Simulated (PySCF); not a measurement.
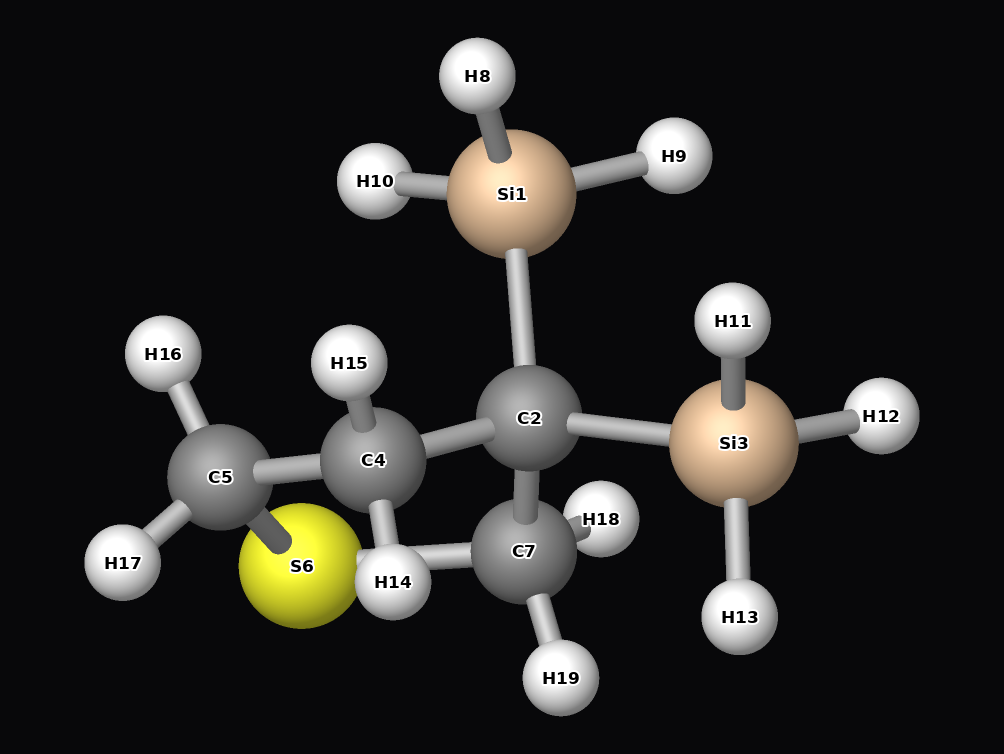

The thickness of each stick grows with its Mayer bond order. The computed structure is the end point of a GFN2-xTB optimisation. No frequency run is at hand to confirm it as a minimum. Level of theory: PBE0/pcSseg-1 (PySCF 2.14.0).

List the Mayer bond orders of Si1–C2, C2–Si3, C2–C4, C2–C7, C4–C5, C5–S6, S6–C7 (bonds between heavy atoms, one of each equivalent set).

| bond | Mayer order | length (Å) |
| --- | --- | --- |
| Si1–C2 | 0.84 | 1.916 |
| C2–Si3 | 0.85 | 1.912 |
| C2–C4 | 0.97 | 1.530 |
| C2–C7 | 0.98 | 1.519 |
| C4–C5 | 1.02 | 1.522 |
| C5–S6 | 0.99 | 1.829 |
| S6–C7 | 0.99 | 1.829 |

The geometry is semi-empirical. Around Si such bond lengths and angles can be off by a tenth of an ångström or more and by several degrees, and values that hang on the shape move with them.

Cost: the PBE0/pcSseg-1 NMR shielding run behind this (19 atoms in its input) needed 71 s of wall time on one thread of Arm Neoverse N1, with a peak memory of 0.87 GiB. The host was shared with other jobs, which can slow a run.
